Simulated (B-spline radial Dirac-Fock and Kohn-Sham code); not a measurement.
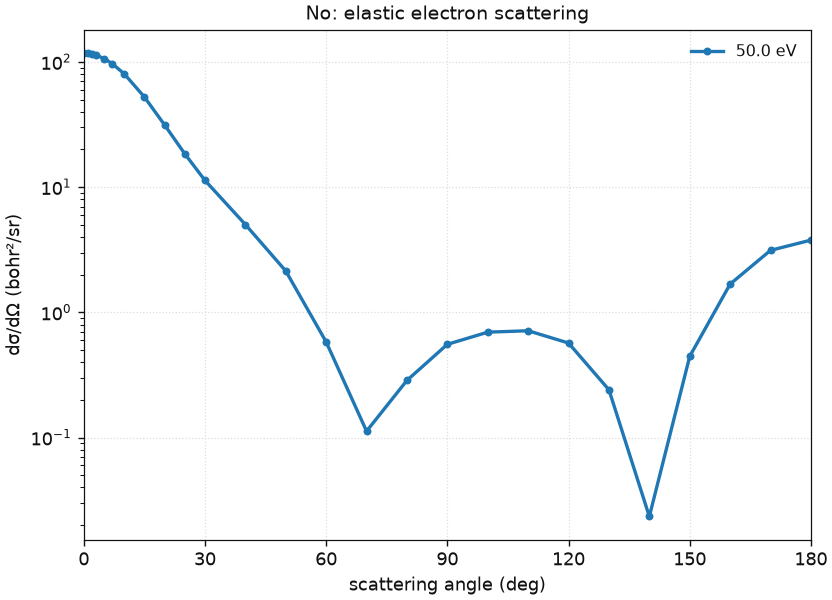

Fig. 1. Differential cross section for elastic electron scattering against angle at 50.0 eV, computed at the marked angles. It refers to atomic No. Computed with a B-spline radial atomic code: Dirac partial waves in the static Dirac–Fock field with Furness–McCarthy exchange, no polarisation or absorption.

At 50.0 eV the cross section is 117 bohr²/sr at 0°, 0.56 at 90° and 3.8 at 180°, with minima near 70° and 140°; the integral is 46.0 bohr². The model is rough under about 200 eV.
